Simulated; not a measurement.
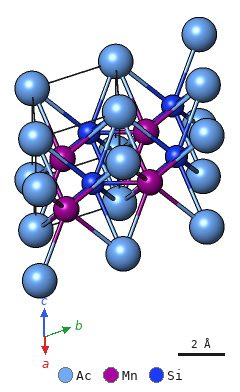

This is the input geometry for a relaxation of a crystal of AcMnSi (built on the BaPtSb type) (coarse preliminary run). Style: ball-and-stick. Shown: the cell of the calculation, repeated 2 × 2 × 1 with one cell outlined, from a free direction.

Case: volume 25.283 Å^3/atom.

Computed with DFT PBEsol, scalar-relativistic, plane waves, PAW.

The input:
```yaml
crystal:
  lattice:
    - [4.3325443895, 0.0, 0.0]
    - [-2.1662721947, 3.7520935043, 0.0]
    - [0.0, 0.0, 4.6659640129]
  atoms:
    - { symbol: Ac, position: [0.0, 0.0, 0.0] }
    - { symbol: Mn, position: [0.6666666667, 0.3333333333, 0.5], spin: 3.87 }
    - { symbol: Si, position: [0.3333333333, 0.6666666667, 0.5] }
basis:
  ecutwfc: 600
  ecutrho_ratio: 5
kpoints:
  mp_grid: { grid: [6, 6, 4] }
hamiltonian:
  xc: pbesol
scf:
  occupations: { method: gaussian, width: 0.05 }
output:
  forces: true
  stress: true
  eigenvalues: true
  populations: true
magnetization:
  spin_polarized: true
relax:
  f_tol: 0.04
  max_steps: 40
  cell: { stress_tol: 0.4, fix: [volume] }
```

Run as
```bash
dft run input.yaml --threads 4 --pin off --max-ram 4096MiB --backend cpu --events-out ev --progress --plain --runs-dir out
```

**What does the optimiser find from here?**

The atoms keep their places relative to the cell (all moves are under 0.005 Å). The drawn cell changes at constant volume: a = b 4.333 → 4.357 Å (+0.6 %), c 4.666 → 4.613 Å (−1.1 %). Near-neighbour distances that change, for instance: Mn2–Si3 2.501 → 2.516 Å, Ac1–Mn2 3.420 → 3.413 Å, Ac1–Si3 3.420 → 3.413 Å. The space group stays P-6m2 (No. 187). Over 1 accepted move (2 points after the start) the energy falls by 4.6 meV per cell of the calculation. All forces vanish by symmetry, so only the cell relaxes. The pressure goes from −3.80 to −4.00 GPa. At 1 point the geometry stayed and the basis and grid were re-selected for the new cell (energy shift of less than 0.05 meV per cell of the calculation at most each time). The run took of the order of 120 core-seconds on a shared host.

Final geometry:

```xyz
3
Lattice="4.3575 0.0000 0.0000 -2.1787 3.7737 0.0000 0.0000 0.0000 4.6127" Properties=species:S:1:pos:R:3 pbc="T T T"
Ac    4.3575    0.0000    4.6127
Mn    2.1787    1.2579    2.3064
Si    0.0000    2.5158    2.3064
```

After the run, drawn alike:

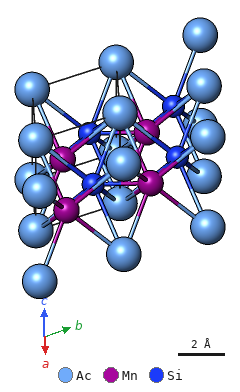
